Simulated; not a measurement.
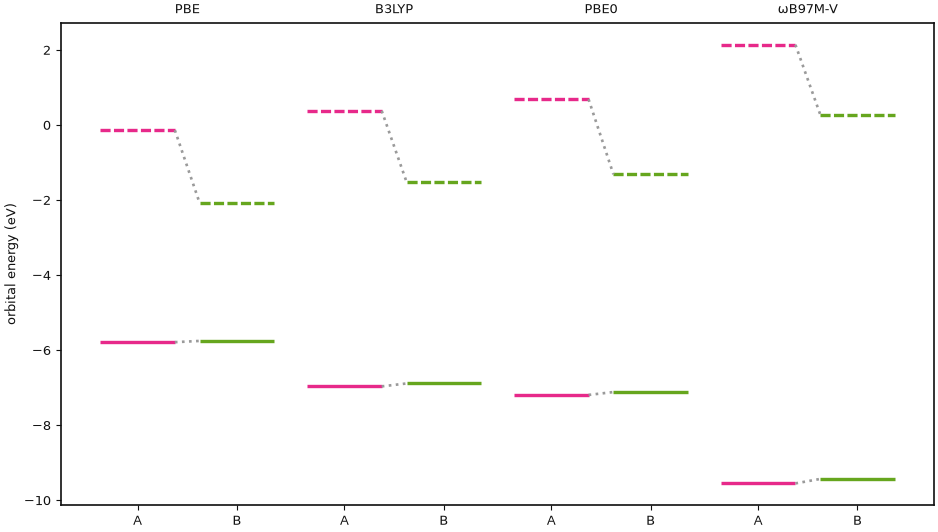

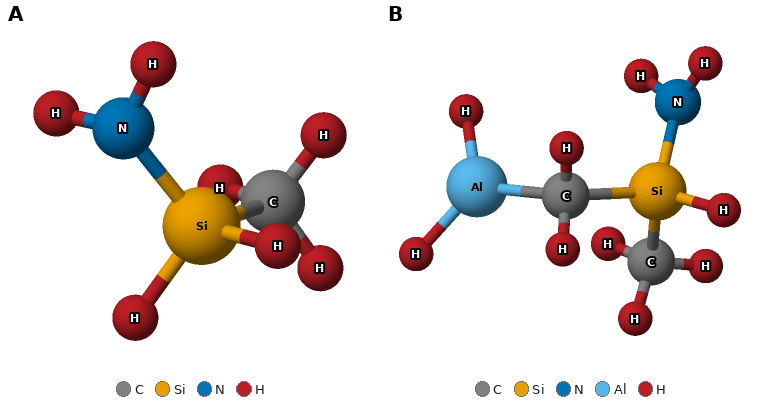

One change: A, CH₇NSi (SMILES C[SiH2]N), becomes B, C₂H₁₀AlNSi (SMILES C[Si@@H](N)[CH2][AlH2]). H on Si is replaced by CH₄Al (bound through C). HOMO (solid) and LUMO (dashed) computed in def2-TZVPP at PBE0-D4/def2-TZVP geometries, both minima by their frequencies, gas phase. Empty levels above zero depend strongly on the basis.

### What does the change do to HOMO and LUMO?

PBE: the HOMO rises by 0.03 eV, the LUMO falls by 1.94 eV, and the separation goes from 5.65 to 3.67 eV. B3LYP: the HOMO rises by 0.08 eV, the LUMO falls by 1.89 eV, and the separation goes from 7.34 to 5.37 eV. PBE0: the HOMO rises by 0.08 eV, the LUMO falls by 2.00 eV, and the separation goes from 7.88 to 5.80 eV. ωB97M-V: the HOMO rises by 0.12 eV, the LUMO falls by 1.86 eV, and the separation goes from 11.69 to 9.71 eV.

### Do the functionals agree on the effect?

They agree on the direction for both levels; the HOMO shift lies between 0.03 and 0.12 eV and the LUMO shift between −2.00 and −1.86 eV, while the separations themselves differ by up to 6.0 eV between functionals.

Note: one conformer of each flexible molecule.
